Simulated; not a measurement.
CH6O3Si

```xyz
11

Si   -0.0802   -0.1467    0.2030
C     0.0249    0.0667    2.0601
H    -0.9734    0.0681    2.5079
H     0.6156   -0.7379    2.5064
H     0.5046    1.0226    2.2895
O     1.4533    0.0302   -0.5278
H     1.7807   -0.6064   -1.1836
O    -1.1771    1.0449   -0.3473
H    -1.2086    1.3830   -1.2556
O    -0.5657   -1.7105   -0.3225
H    -1.4668   -2.0625   -0.2619
```

Theory: RKS B3LYP/6-31G.

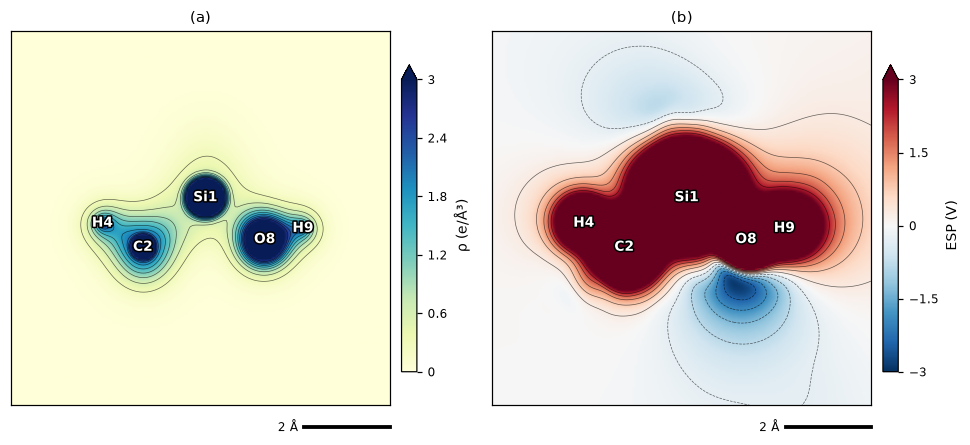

Figure 1. (a) electron density; (b) electrostatic potential on the plane of atoms Si1, C2 and H4.

> Read the bonding off the picture.

- The section cuts through Si, C, H and O sites.
- Si–O (1.71 Å): ρ is about 0.85 e/Å³ halfway.
- C–Si (1.87 Å): ρ is about 0.86 e/Å³ halfway.
- O–H (0.97 Å): ρ at the midpoint is about 3.4 e/Å³.
- C–H (1.09 Å): ρ is about 1.8 e/Å³ halfway.
- In this plane, outside the dense part of the molecule, the potential is most negative (−2.9 V) near O8.

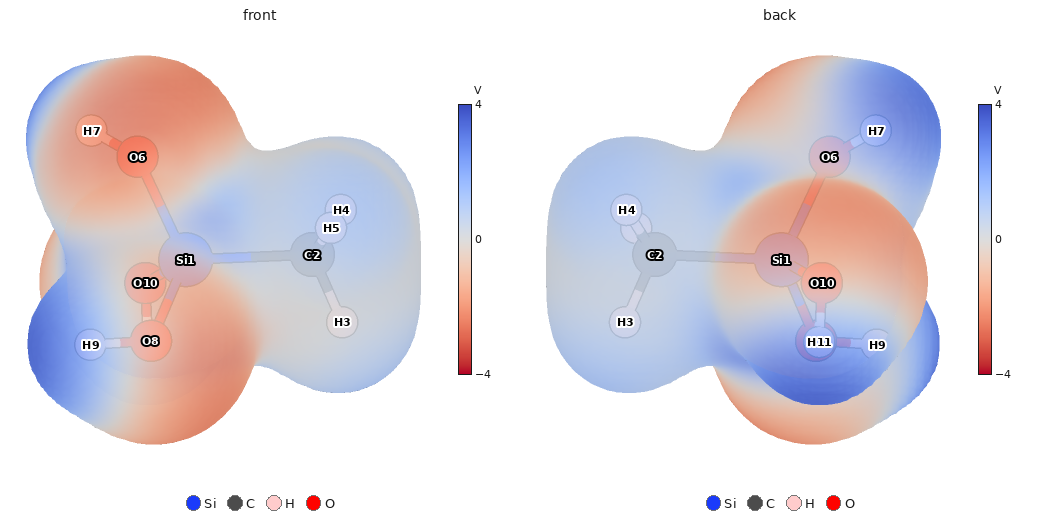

Figure 2. The molecular electrostatic potential painted on the density surface at 0.004 e/bohr³, seen from the front and from behind; the colour scale runs from red (negative) to blue (positive).

> Which sites attract a positive test charge, and which a negative one?

A positive charge is drawn to the negative regions and a negative charge to the positive ones. The most negative region (about −2.4 V) lies over O6, the most positive (about +3.3 V) over H9 and H11. O6 is a likely acceptor of a hydrogen bond.

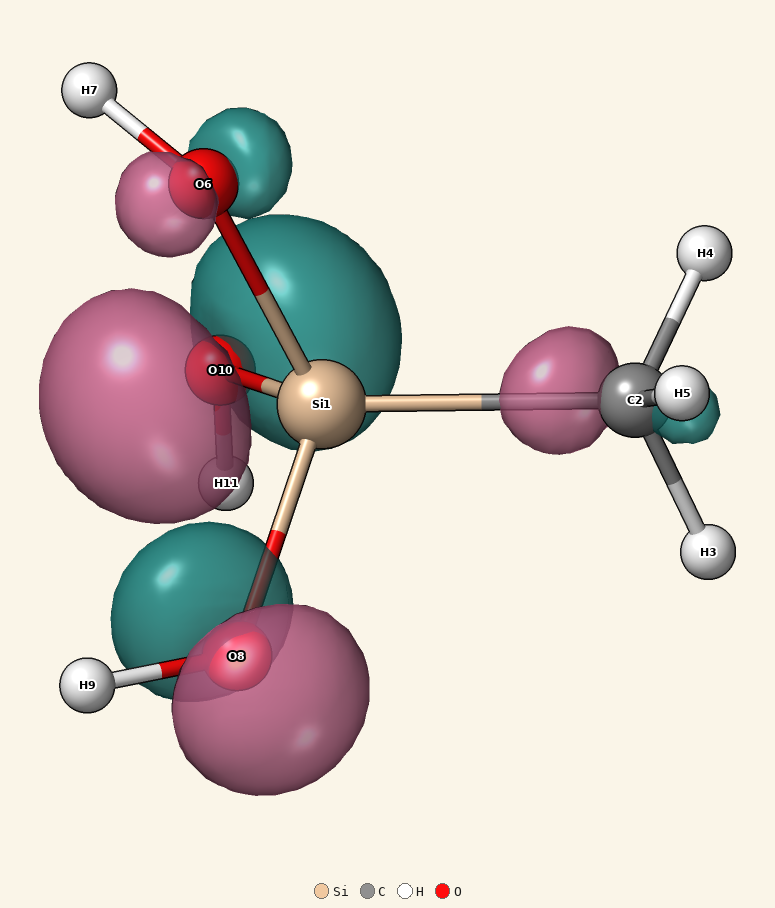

Figure 3. The HOMO−1 at ±0.2 Å⁻³ᐟ² (teal and pink are the two phases), seen across its widest extent.

> Where does this orbital lie, and at what energy?

Its weight (Hirshfeld) is mainly on O10 (about 50 %) and O8 (about 25 %); largely a combination of lone pairs on O10 and O8. Its energy is −8.31 eV.

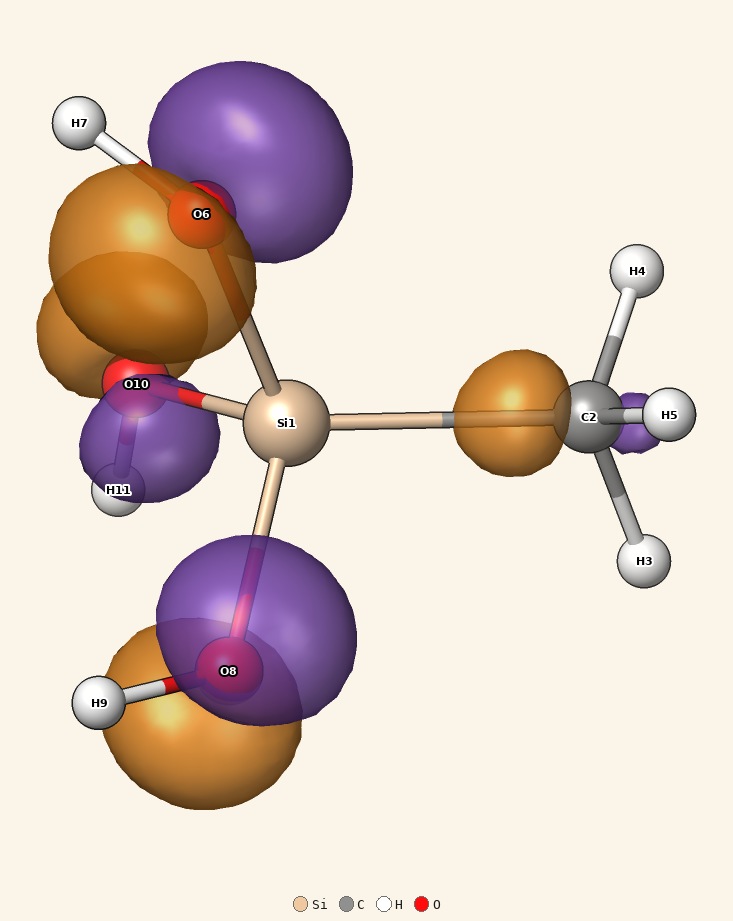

Figure 4. The HOMO at ±0.2 Å⁻³ᐟ² (orange and purple are the two phases), seen across its widest extent.

> Where does this orbital lie, and at what energy?

By Hirshfeld shares it lies mainly on O6 (about 40 %), O8 (about 30 %) and O10 (about 15 %); largely a combination of lone pairs on O6, O8 and O10. Its energy is −8.07 eV.

Time and hardware: the B3LYP/6-31G relaxation behind this (11 atoms in its input) took 43 s of wall time on one thread of Arm Neoverse V1, with a peak memory of 0.14 GiB. The command was `dft run input.yaml --threads 1 --pin off --max-ram 2048MiB --backend cpu --events-out ev --progress --plain --runs-dir out`. The host was shared with other jobs. The program was a development build.
